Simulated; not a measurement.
**ZnCdH4: what a guessed cell relaxes into**

Where does this trial cell of ZnCdH4 go when cell and atoms are let free?

Computed with an electronic-structure code (DFT PBE, scalar-relativistic, plane waves, PAW, unless a step's input says otherwise).

1 further run of the same task is left out (it didn't finish).

**1. The starting structure**

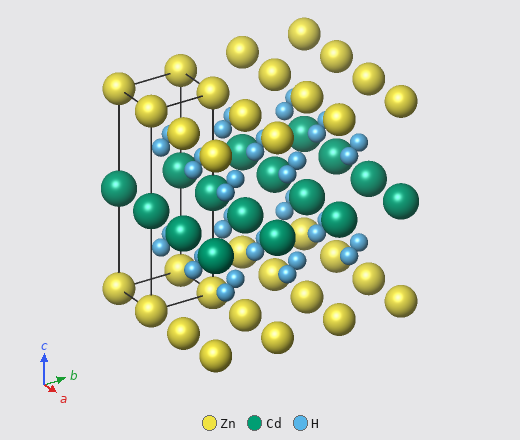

The starting structure, seen slightly off an axis (zinc yellow, cadmium teal, hydrogen blue). 3×3×1 cells are drawn. Atoms on the faces are drawn again on the opposite ones.

As a file:

```xyz
6
Lattice="3.1245 0.0000 0.0000 -1.5623 2.7059 0.0000 0.0000 0.0000 6.7489" Properties=species:S:1:pos:R:3 pbc="T T T"
Zn    0.0000    0.0000    0.0000
Cd    0.0000    0.0000    3.3745
H     0.0000    1.8039    1.6872
H     0.0000    1.8039    5.0617
H     1.5623    0.9020    1.6872
H     1.5623    0.9020    5.0617
```

A structure generator made this guess: ordered mixture on the cation sites of aluminium diboride (P6/mmm, No. 191). The dimensions are guesses.

**2. A first look at the guess**

input.yaml reads:

```yaml
crystal:
  lattice:
    - [3.12450482, 0.0, 0.0]
    - [-1.56225241, 2.70590055, 0.0]
    - [0.0, 0.0, 6.7489304]
  atoms:
    - { symbol: Zn, position: [0.0, 0.0, 0.0] }
    - { symbol: Cd, position: [0.0, 0.0, 0.5] }
    - { symbol: H, position: [0.33333333, 0.66666667, 0.25] }
    - { symbol: H, position: [0.33333333, 0.66666667, 0.75] }
    - { symbol: H, position: [0.66666667, 0.33333333, 0.25] }
    - { symbol: H, position: [0.66666667, 0.33333333, 0.75] }
basis:
  ecutwfc: 420
kpoints:
  mp_grid: { grid: [6, 6, 4] }
hamiltonian:
  xc: pbe
scf:
  occupations: { method: gaussian, width: 0.1 }
  lower_state_search: "off"
output:
  forces: true
  stress: true
  eigenvalues: true
```

Started as:

```console
dft run input.yaml --threads 1 --pin off --max-ram 2048MiB --backend cpu --events-out ev --progress --plain --runs-dir out
```

Log (excerpt; [...] marks lines left out):

```text
Warning: RAYON_NUM_THREADS=1 ignored (pool sized by the plan → 1); use --threads N
[...]
Pseudopotentials: kind: paw
Pseudopotential: Zn, paw, valence charge 12, recommended cutoff 420 eV (normal), Zn.paw
Pseudopotential: Cd, paw, valence charge 20, recommended cutoff 420 eV (normal), Cd.paw
Pseudopotential: H, paw, valence charge 1, recommended cutoff 420 eV (normal), H.paw
Functional definition: PBE
[...]
Crystal: 6 atoms, lattice volume = 57.060 Å³
Basis set: ecut = 420 eV, 1103 PW (Γ), exchange–correlation on 48×48×96 points (8 copies of the dense FFT grid, shifted against one another)
Bands: 24, of which v1, the nominal top of the filled ones, is band 18 counted from 1 (17 counted from 0)
Symmetry: 24 space group operations
Space group: P6/mmm (ITA 191), of the structure as read, at distance tolerance 3.8e-5 Å
k-points: 21 of 144
[...]
SCF iter   1: F=—  HF=-11631.716021 eV  |F-HF|=—  |Δ(HF+E_count)|=         —  Δρ=2.78e-3  dr2=4.13e-3  ethr=1.77e-3  ⟨swp⟩=6.1  Hψ=2166  notcnv=0  defer=1
[...]
SCF iter   6: F=-11631.717462 eV  HF=-11631.717462 eV  |F-HF|=3.51e-9  |Δ(HF+E_count)|=   2.38e-7  Δρ=7.55e-6  dr2=3.29e-8  ethr=2.78e-10  ⟨swp⟩=6.0  Hψ=2258  notcnv=0
[...]
SCF converged after 6 iterations
Free energy (F): -11631.717462 eV
[...]
E sigma→0 (E₀):  -11631.712394 eV
Entropy (-TS):   -0.010135 eV (-1.689 meV/atom)
Fermi energy:    8.519272 eV
[...]
--- Forces (eV/Å), atoms counted from 1 ---
  atom   1  Zn    -0.00000000     0.00000000     0.00000000
  atom   2  Cd     0.00000000    -0.00000000     0.00000000
  atom   3  H     -0.00000000    -0.00000000    -0.21856629
  atom   4  H     -0.00000000    -0.00000000     0.21856629
  atom   5  H      0.00000000     0.00000000    -0.21856629
  atom   6  H     -0.00000000     0.00000000     0.21856629
[...]
--- Stress (GPa, compression-positive) ---
       -5.831932       0.000000      -0.000000
        0.000000      -5.831932      -0.000000
       -0.000000      -0.000000      -2.994651
  P = ⅓ Tr σ = -4.8862 GPa (-48.862 kbar)
--- Band table (eV; the first three rows and the last of 21) ---
  k-point 0: bands = ["-94.2204", "-55.2851", "-55.2851", "-55.2655", "-1.8055", "-0.7188", "-0.3832", "-0.3832", "0.1263", "0.1263", "0.4425", "1.4027", "1.6648", "1.6648", "1.8432", "1.8432", "3.7103", "11.2332", "12.7733", "12.9933", "13.3562", "19.7777", "19.9997", "19.9997"]
[...]
```

Run time: 1.2 s. Hardware: 1 thread of Intel Xeon 6975P-C (Granite Rapids), shared host; peak memory 0.38 GiB.

The probe gives pressure -4.9 GPa, largest force 0.22 eV/Å, gap on this mesh none (metal). A guess like this is first relaxed loosely on the coarse mesh.

**3. Rough relaxation on the coarse mesh**

input.yaml, as its differences from that of step 2:

```diff
@@ -25 +25,6 @@
   eigenvalues: true
+relax:
+  adjacent_minimum: "off"
+  f_tol: 0.04
+  max_steps: 70
+  cell: { stress_tol: 0.4 }
```

Started as:

```console
dft run input.yaml --threads 1 --pin off --max-ram 2048MiB --backend cpu --events-out ev --progress --plain --runs-dir out
```

Log:

```text
Warning: RAYON_NUM_THREADS=1 ignored (pool sized by the plan → 1); use --threads N
Engine: dft, x86_64-unknown-linux-gnu
[... 5 set-up lines as earlier in the session ...]
  parameter kappa = 0.804
  parameter beta = 0.06672455060314922
  exchange = pbe_x(kappa = kappa, mu = beta*pi^2/3)
  correlation = pbe_c(beta = beta)
Crystal: 6 atoms, lattice volume = 57.060 Å³
Basis set: ecut = 420 eV, 1103 PW (Γ), exchange–correlation on 48×48×96 points (8 copies of the dense FFT grid, shifted against one another)
Bands: 24, of which v1, the nominal top of the filled ones, is band 18 counted from 1 (17 counted from 0)
[... 2 set-up lines as earlier in the session ...]
k-points: 21 of 144
Non-local potential: Zn, projectors of the file, l = 0: 2, l = 1: 2, l = 2: 3, l = 3: 1
Non-local potential: Cd, projectors of the file, l = 0: 3, l = 1: 2, l = 2: 2, l = 3: 1
Non-local potential: H, projectors of the file, l = 0: 2, l = 1: 1
PAW form: soft (Blöchl's): semilocal exchange-correlation on the pseudo side does not see the compensation charge
PAW one-centre angular grid: Zn, 590 points (default); XC on 64 Gauss nodes
PAW one-centre angular grid: Cd, 590 points (default); XC on 64 Gauss nodes
PAW one-centre angular grid: H, 110 points (default); XC on 64 Gauss nodes
Initial density: superposition of atomic densities (neutral atoms: chi_scale 0, normalization atom), corrected by the library's trained network
Initial wavefunctions: pseudopotential atomic-orbital guess
Functional: x = pbe(κ = 0.804, μ = 0.2195149727645171), c = pbe(β = 0.06672455060314922)
SCF iter   1: F=—  HF=-11631.716021 eV  |F-HF|=—  |Δ(HF+E_count)|=         —  Δρ=2.78e-3  dr2=4.13e-3  ethr=1.77e-3  ⟨swp⟩=6.1  Hψ=2166  notcnv=0  defer=1
preconditioner: auto → Resta (q_TF=auto, 2.527 Å⁻¹)  ε∞=6.2  [insulator: Δε(μ)=0.243 eV  Ē_g=11.365 eV  σ=0.100 eV  W_gap=0.61  n_scr=22 (ndim 8)  ℏωp=26.0 eV  f_vac=0.000  D(μ)=2.03/eV (n_scr^D=22)  ε∞_Penn≈6.2]
SCF iter   2: F=—  HF=-11631.717312 eV  |F-HF|=—  |Δ(HF+E_count)|=   1.29e-3  Δρ=1.18e-3  dr2=8.69e-4  ethr=1.15e-5  ⟨swp⟩=2.0  Hψ=813  notcnv=0  defer=1
SCF iter   3: F=—  HF=-11631.717556 eV  |F-HF|=—  |Δ(HF+E_count)|=   2.44e-4  Δρ=9.08e-4  dr2=3.00e-4  ethr=2.41e-6  ⟨swp⟩=2.0  Hψ=629  notcnv=0  defer=1
SCF iter   4: F=—  HF=-11631.717465 eV  |F-HF|=—  |Δ(HF+E_count)|=   9.05e-5  Δρ=1.44e-4  dr2=1.08e-5  ethr=8.34e-7  ⟨swp⟩=2.0  Hψ=638  notcnv=0  defer=1
SCF iter   5: F=—  HF=-11631.717462 eV  |F-HF|=—  |Δ(HF+E_count)|=   3.06e-6  Δρ=3.55e-5  dr2=1.41e-6  ethr=2.99e-8  ⟨swp⟩=2.6  Hψ=678  notcnv=0  defer=1
SCF iter   6: F=-11631.717462 eV  HF=-11631.717462 eV  |F-HF|=3.50e-9  |Δ(HF+E_count)|=   2.38e-7  Δρ=7.55e-6  dr2=3.29e-8  ethr=2.78e-10  ⟨swp⟩=6.0  Hψ=2258  notcnv=0
SCF 1 converged in 6 iterations: F = -11631.717462 eV  dr2 = 3.29e-8
relax step   1: F+E_penalty+E_count = -11631.71746168 eV  Δ(F+E_penalty+E_count) = +0.000e0 eV  max|allowed force component| = 2.186e-1 eV/Å  Δτ_max = 0.0000 Å  P = -4.886 GPa  Ω = 57.060 Å³  (6 SCF iters, dr2 threshold 1.00e-7 eV, accepted)
Crystal: 6 atoms, lattice volume = 50.467 Å³
Basis set: ecut = 420 eV, 971 PW (Γ), exchange–correlation on 48×48×96 points (8 copies of the dense FFT grid, shifted against one another)
Initial density: handed on by an earlier stage of this run
Initial wavefunctions: those handed on with the density
iter 1 solved again at ethr=1.65e-4 eV; its pass at ethr=3.10e-3 eV (dr2=5.95e-2 eV) is discarded
SCF iter   1: F=—  HF=-11632.073288 eV  |F-HF|=—  |Δ(HF+E_count)|=         —  Δρ=1.09e-2  dr2=6.08e-2  ethr=1.65e-4  ⟨swp⟩=1.3  Hψ=2809  notcnv=0
preconditioner: auto → none  [insulator: Δε(μ)=0.170 eV  Ē_g=11.932 eV  σ=0.100 eV  W_gap=0.77  n_scr=10 (ndim 8)  ℏωp=27.7 eV  f_vac=0.000  D(μ)=1.26/eV (n_scr^D=4)  ε∞_Penn≈6.4]
SCF iter   2: F=—  HF=-11632.060512 eV  |F-HF|=—  |Δ(HF+E_count)|=   1.28e-2  Δρ=5.70e-3  dr2=9.72e-3  ethr=1.65e-4  ⟨swp⟩=2.0  Hψ=772  notcnv=0
SCF iter   3: F=—  HF=-11632.058498 eV  |F-HF|=—  |Δ(HF+E_count)|=   2.01e-3  Δρ=2.56e-3  dr2=3.47e-3  ethr=2.70e-5  ⟨swp⟩=2.0  Hψ=825  notcnv=0  defer=1
SCF iter   4: F=—  HF=-11632.057448 eV  |F-HF|=—  |Δ(HF+E_count)|=   1.05e-3  Δρ=6.49e-4  dr2=1.18e-4  ethr=9.63e-6  ⟨swp⟩=2.0  Hψ=647  notcnv=0  defer=1
SCF iter   5: F=—  HF=-11632.057437 eV  |F-HF|=—  |Δ(HF+E_count)|=   1.06e-5  Δρ=2.16e-4  dr2=1.44e-5  ethr=3.28e-7  ⟨swp⟩=2.3  Hψ=820  notcnv=0  defer=1
SCF iter   6: F=-11632.057437 eV  HF=-11632.057437 eV  |F-HF|=2.71e-7  |Δ(HF+E_count)|=   3.19e-7  Δρ=1.80e-5  dr2=3.81e-7  ethr=1.67e-9  ⟨swp⟩=6.4  Hψ=2694  notcnv=0
SCF 2 converged in 6 iterations: F = -11632.057437 eV  dr2 = 3.81e-7
relax step   2: F+E_penalty+E_count = -11632.05743717 eV  Δ(F+E_penalty+E_count) = -3.400e-1 eV  max|allowed force component| = 5.008e-1 eV/Å  Δτ_max = 0.1566 Å  P = +1.138 GPa  Ω = 50.467 Å³  energy of the carried Pulay correction = +6.756e-3 eV  (6 SCF iters, dr2 threshold 6.00e-7 eV, accepted)
Crystal: 6 atoms, lattice volume = 46.109 Å³
Basis set: ecut = 420 eV, 897 PW (Γ), exchange–correlation on 48×48×96 points (8 copies of the dense FFT grid, shifted against one another)
iter 1 solved again at ethr=1.78e-4 eV; its pass at ethr=3.10e-3 eV (dr2=6.41e-2 eV) is discarded
SCF iter   1: F=—  HF=-11632.288486 eV  |F-HF|=—  |Δ(HF+E_count)|=         —  Δρ=1.30e-2  dr2=6.48e-2  ethr=1.78e-4  ⟨swp⟩=1.6  Hψ=3133  notcnv=0
preconditioner: auto → none  [insulator: Δε(μ)=0.583 eV  Ē_g=12.682 eV  σ=0.100 eV  W_gap=0.92  n_scr=10 (ndim 8)  ℏωp=28.9 eV  f_vac=0.000  D(μ)=0.72/eV (n_scr^D=2)  ε∞_Penn≈6.2]
SCF iter   2: F=—  HF=-11632.272111 eV  |F-HF|=—  |Δ(HF+E_count)|=   1.64e-2  Δρ=4.99e-3  dr2=8.10e-3  ethr=1.78e-4  ⟨swp⟩=2.0  Hψ=784  notcnv=0
SCF iter   3: F=—  HF=-11632.270125 eV  |F-HF|=—  |Δ(HF+E_count)|=   1.99e-3  Δρ=2.16e-3  dr2=1.54e-3  ethr=2.25e-5  ⟨swp⟩=2.0  Hψ=916  notcnv=0
SCF iter   4: F=—  HF=-11632.269569 eV  |F-HF|=—  |Δ(HF+E_count)|=   5.56e-4  Δρ=3.47e-4  dr2=3.14e-5  ethr=4.28e-6  ⟨swp⟩=2.0  Hψ=708  notcnv=0  defer=1
SCF iter   5: F=—  HF=-11632.269581 eV  |F-HF|=—  |Δ(HF+E_count)|=   1.22e-5  Δρ=1.71e-4  dr2=1.07e-5  ethr=8.73e-8  ⟨swp⟩=2.0  Hψ=799  notcnv=0  defer=1
SCF iter   6: F=-11632.269577 eV  HF=-11632.269578 eV  |F-HF|=1.68e-7  |Δ(HF+E_count)|=   3.61e-6  Δρ=1.85e-5  dr2=2.41e-7  ethr=1.67e-9  ⟨swp⟩=7.7  Hψ=2988  notcnv=0
SCF 3 converged in 6 iterations: F = -11632.269577 eV  dr2 = 2.41e-7
relax step   3: F+E_penalty+E_count = -11632.26957739 eV  Δ(F+E_penalty+E_count) = -2.121e-1 eV  max|allowed force component| = 2.766e-1 eV/Å  Δτ_max = 0.1952 Å  P = +10.347 GPa  Ω = 46.109 Å³  energy of the carried Pulay correction = +1.170e-2 eV  (6 SCF iters, dr2 threshold 6.00e-7 eV, accepted)
[... 11 lines left out ...]
relax step   4: F+E_penalty+E_count = -11632.50577323 eV  Δ(F+E_penalty+E_count) = -2.362e-1 eV  max|allowed force component| = 3.147e-2 eV/Å  Δτ_max = 0.1479 Å  P = +5.073 GPa  Ω = 49.632 Å³  energy of the carried Pulay correction = +7.672e-3 eV  (6 SCF iters, dr2 threshold 6.00e-7 eV, accepted)
[... 11 lines left out ...]
relax step   5: F+E_penalty+E_count = -11632.55978846 eV  Δ(F+E_penalty+E_count) = -5.402e-2 eV  max|allowed force component| = 1.252e-1 eV/Å  Δτ_max = 0.0059 Å  P = -1.020 GPa  Ω = 53.800 Å³  energy of the carried Pulay correction = +3.240e-3 eV  (6 SCF iters, dr2 threshold 6.00e-7 eV, accepted)
[... 10 lines left out ...]
relax step   6: F+E_penalty+E_count = -11632.57960213 eV  Δ(F+E_penalty+E_count) = -1.981e-2 eV  max|allowed force component| = 2.215e-2 eV/Å  Δτ_max = 0.0577 Å  P = +0.394 GPa  Ω = 53.894 Å³  energy of the carried Pulay correction = +3.144e-3 eV  (6 SCF iters, dr2 threshold 6.00e-7 eV, accepted)
[... 12 lines left out ...]
relax step   7: F+E_penalty+E_count = -11632.58088167 eV  Δ(F+E_penalty+E_count) = -1.280e-3 eV  max|allowed force component| = 7.770e-3 eV/Å  Δτ_max = 0.0196 Å  P = +0.247 GPa  Ω = 54.452 Å³  energy of the carried Pulay correction = +2.577e-3 eV  (6 SCF iters, dr2 threshold 5.07e-7 eV, accepted)
[... 12 lines left out ...]
relax step   8: F+E_penalty+E_count = -11632.57949996 eV  Δ(F+E_penalty+E_count) = +1.382e-3 eV  max|allowed force component| = 7.809e-3 eV/Å  Δτ_max = 0.0000 Å  P = +0.269 GPa  Ω = 54.452 Å³  stress off target by 4.49e-1 GPa  SCF on the basis re-selected at this cell (its energy is not comparable with the rows above)  (6 SCF iters)
[... 13 lines left out ...]
relax step   9: F+E_penalty+E_count = -11632.57908159 eV  Δ(F+E_penalty+E_count) = +4.184e-4 eV  max|allowed force component| = 4.402e-3 eV/Å  Δτ_max = 0.0048 Å  P = -0.065 GPa  Ω = 54.927 Å³  energy of the carried Pulay correction = -6.086e-4 eV  (6 SCF iters, dr2 threshold 5.03e-7 eV, accepted)
iter 1 solved again at ethr=4.32e-8 eV; its pass at ethr=3.10e-3 eV (dr2=1.55e-5 eV) is discarded
SCF iter   1: F=—  HF=-11632.579639 eV  |F-HF|=—  |Δ(HF+E_count)|=         —  Δρ=1.54e-4  dr2=3.56e-7  ethr=4.32e-8  ⟨swp⟩=3.0  Hψ=3507  notcnv=0
preconditioner: auto → none  [insulator: Δε(μ)=0.254 eV  Ē_g=12.059 eV  σ=0.100 eV  W_gap=0.67  n_scr=10 (ndim 8)  ℏωp=26.5 eV  f_vac=0.000  D(μ)=0.91/eV (n_scr^D=2)  ε∞_Penn≈5.8]
SCF iter   2: F=—  HF=-11632.579719 eV  |F-HF|=—  |Δ(HF+E_count)|=   8.05e-5  Δρ=7.82e-5  dr2=1.39e-7  ethr=9.89e-10  ⟨swp⟩=2.0  Hψ=724  notcnv=0
SCF iter   3: F=—  HF=-11632.579743 eV  |F-HF|=—  |Δ(HF+E_count)|=   2.40e-5  Δρ=1.62e-5  dr2=2.45e-8  ethr=3.86e-10  ⟨swp⟩=2.0  Hψ=759  notcnv=0
iter 4 did not close the SCF: its close was put off for the readings that it lacked (scf_convergence_deferred on its scf_iter line)
SCF iter   4: F=-11632.579744 eV  HF=-11632.579744 eV  |F-HF|=1.05e-8  |Δ(HF+E_count)|=   8.04e-7  Δρ=1.67e-6  dr2=1.16e-10  ethr=6.80e-11  ⟨swp⟩=2.1  Hψ=752  notcnv=0
iter 5 did not close the SCF: its close was put off for the readings that it lacked (scf_convergence_deferred on its scf_iter line)
SCF iter   5: F=-11632.579744 eV  HF=-11632.579744 eV  |F-HF|=3.37e-10  |Δ(HF+E_count)|=   1.02e-8  Δρ=3.96e-7  dr2=3.10e-11  ethr=1.00e-12  ⟨swp⟩=2.2  Hψ=794  notcnv=0
SCF iter   6: F=-11632.579744 eV  HF=-11632.579744 eV  |F-HF|=1.82e-12  |Δ(HF+E_count)|=  3.46e-10  Δρ=6.08e-8  dr2=6.88e-13  ethr=1.00e-12  ⟨swp⟩=2.0  Hψ=1362  notcnv=0
SCF 10 converged in 6 iterations: F = -11632.579744 eV  dr2 = 6.88e-13
relax step  10: F+E_penalty+E_count = -11632.57974398 eV  Δ(F+E_penalty+E_count) = -6.624e-4 eV  max|allowed force component| = 4.574e-3 eV/Å  Δτ_max = 0.0000 Å  P = -0.063 GPa  Ω = 54.927 Å³  stress off target by 2.92e-1 GPa  SCF on the basis re-selected at this cell (its energy is not comparable with the rows above)  (6 SCF iters)
basis re-selected at this cell: Δ(F+E_penalty+E_count) = -6.624e-4 eV, ΔP = +0.002 GPa vs the last step (what re-selecting the basis moved, of the pressure what is left beyond the Pulay correction that the steps carried, after the strain that the cell walked since its last selection, with what the two solves' SCF thresholds leave and, on support functions, any second-order correction that the steps lacked; it is no measure of the basis error at this ecutwfc). This SCF's stress stands 2.92e-1 GPa from its target on what of the cell is left free (relax.cell.stress_tol is 4.00e-1 GPa) and its largest allowed force component is 4.57e-3 eV/Å (relax.f_tol is 4.00e-2 eV/Å): within both
SCF converged after 6 iterations
Free energy (F): -11632.579744 eV
Harris-Foulkes:  -11632.579744 eV  (|F-HF|=1.82e-12)
Internal energy: -11632.575186 eV  (E = F + TS)
E sigma→0 (E₀):  -11632.577465 eV
Entropy (-TS):   -0.004558 eV (-0.760 meV/atom)
Fermi energy:    8.875598 eV
--- Per-component energies (eV) ---
  E_band       = -461.169560
  E_kinetic    = 685.429002
  E_local      = -5428.532170  (includes V_loc(G=0)·N_el)
  E_nonlocal   = 652.652116
  E_hartree    = 2443.493015
  E_xc         = -347.819519
  E_vxc        = -317.646608  (∫ρ·V_xc dr)
  E_paw        = -5913.200517  (= ΣΔE_a)
  E_vpaw       = -940.053442  (= ΣTr[D̂ρ^β])
  E_aug_tail   = -0.004525  (compensation charges beyond the density's cutoff)
  E_ewald      = -3724.592588
  E_smearing   = -0.004558  (= −TS)
  E_closure    = 0.000000  (closes the sum)
  Σ components = -11632.579744   (vs F -11632.579744, Δ=0.00e0)
--- Forces (eV/Å), atoms counted from 1 ---
  atom   1  Zn     0.00000000     0.00000000     0.00000000
  atom   2  Cd    -0.00000000    -0.00000000     0.00000000
  atom   3  H      0.00000000     0.00000000    -0.00457395
  atom   4  H     -0.00000000     0.00000000     0.00457395
  atom   5  H      0.00000000    -0.00000000    -0.00457395
  atom   6  H     -0.00000000    -0.00000000     0.00457395
  max |Σ_I F_I| component: 5.78e-19 eV/Å
--- Stress (GPa, compression-positive) ---
        0.052264       0.000000      -0.000000
        0.000000       0.052264      -0.000000
       -0.000000      -0.000000      -0.292431
  P = ⅓ Tr σ = -0.0626 GPa (-0.626 kbar)
--- Band table (eV; the first three rows and the last of 21) ---
  k-point 0: bands = ["-93.7253", "-54.7930", "-54.7467", "-54.7467", "-2.5697", "-0.3858", "0.1491", "0.1491", "0.7210", "0.7725", "0.7725", "1.3540", "1.5296", "1.5296", "1.8434", "1.8434", "3.2613", "11.0358", "12.6863", "13.6627", "15.1839", "21.4572", "21.4572", "22.5612"]
  k-point 1: bands = ["-93.7253", "-54.7930", "-54.7467", "-54.7467", "-2.5213", "-0.3856", "0.1491", "0.1491", "0.3606", "0.7728", "0.7728", "1.4404", "1.5296", "1.5296", "1.8431", "1.8431", "3.8182", "9.3903", "13.6708", "14.6937", "15.1678", "21.5249", "21.5249", "21.7702"]
  k-point 2: bands = ["-93.7253", "-54.7930", "-54.7467", "-54.7467", "-2.4685", "-0.3855", "0.0922", "0.1491", "0.1491", "0.7730", "0.7730", "1.4734", "1.5296", "1.5296", "1.8427", "1.8427", "4.4483", "8.2989", "13.6789", "15.1515", "16.4649", "20.3055", "21.5991", "21.5991"]
  k-point 20: bands = ["-93.7208", "-54.7869", "-54.7833", "-54.7833", "0.1969", "0.1969", "0.3307", "0.3307", "0.6197", "1.1986", "1.1986", "1.2582", "1.2582", "1.8160", "4.7734", "4.7734", "7.2670", "7.2670", "8.0477", "10.0773", "12.2643", "12.2643", "14.6124", "15.9955"]
--- Relaxed structure (8 steps of the walk, 8 accepted, 2 SCFs on fresh bases) ---
  F+E_penalty+E_count = -11632.57974398 eV   max|allowed force component| = 4.574e-3 eV/Å   (the final SCF, on the basis selected at the relaxed cell)
  cell:  # Å, volume = 54.9268 Å³
    - [2.9809044775599047, -2.0840961992602062e-34, 7.815360747225772e-34]
    - [-1.4904522387799524, 2.5815390038216575, 6.92160114132672e-34]
    - [4.839271365191013e-33, 1.8006591126292143e-33, 7.1376908297476085]
  atoms:
    - { symbol: Zn, position: [8.195705316363644e-33, 1.8535206569295004e-34, 6.8543146766952665e-19] }
    - { symbol: Cd, position: [-1.6046883726193722e-33, 1.7052390043751403e-34, 0.5] }
    - { symbol: H, position: [0.33333333333333337, 0.6666666666666667, 0.1646905563983052] }
    - { symbol: H, position: [0.33333333333333337, 0.6666666666666667, 0.8353094436016947] }
    - { symbol: H, position: [0.6666666666666666, 0.33333333333333337, 0.1646905563983052] }
    - { symbol: H, position: [0.6666666666666666, 0.33333333333333337, 0.8353094436016947] }
```

Wall time 13 s (1 thread of Intel Xeon 6975P-C (Granite Rapids), shared host); peak memory 0.41 GiB.

Step by step:

| step | energy from step 1 (eV/cell) | largest force component (eV/Å) | pressure (GPa) | volume (Å³) |
| --- | --- | --- | --- | --- |
| 1 | 0.0000 | 0.2186 | -4.89 | 57.06 |
| 2 | -0.3400 | 0.5008 | 1.14 | 50.47 |
| 3 | -0.5521 | 0.2766 | 10.35 | 46.11 |
| 4 | -0.7883 | 0.0315 | 5.07 | 49.63 |
| 5 | -0.8423 | 0.1252 | -1.02 | 53.80 |
| 6 | -0.8621 | 0.0221 | 0.39 | 53.89 |
| 7 | -0.8634 | 0.0078 | 0.25 | 54.45 |
| 8 | -0.8620 | 0.0078 | 0.27 | 54.45 |
| 9 | -0.8616 | 0.0044 | -0.06 | 54.93 |
| 10 | -0.8623 | 0.0046 | -0.06 | 54.93 |

Step 1 is the start. Steps 8, 10 each repeat the geometry before them on a plane-wave basis chosen anew, so the energy can jump there without any move.

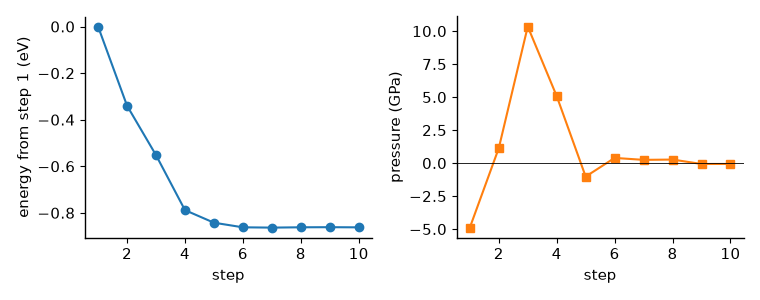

Energy and pressure along the relaxation.

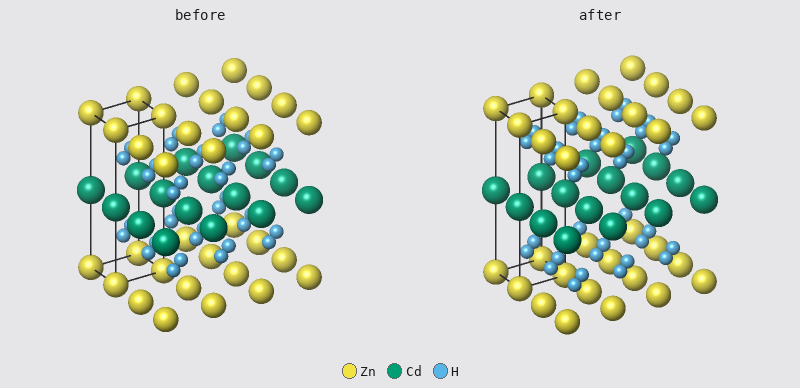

Before and after, at one scale.

|  | before | after | change |
| --- | --- | --- | --- |
| a (Å) | 3.125 | 2.981 | -4.6 % |
| b (Å) | 3.125 | 2.981 | -4.6 % |
| c (Å) | 6.749 | 7.138 | +5.8 % |
| volume (Å³/atom) | 9.51 | 9.15 | -3.7 % |
| shortest distance (Å) | 1.804 | 1.721 | -4.6 % |
| space group (0.01 Å) | P6/mmm | P6/mmm | same |

The run keeps the 24 symmetry operations of the start, so it could not have lowered the symmetry.

(Continued in part 2 of 2.)
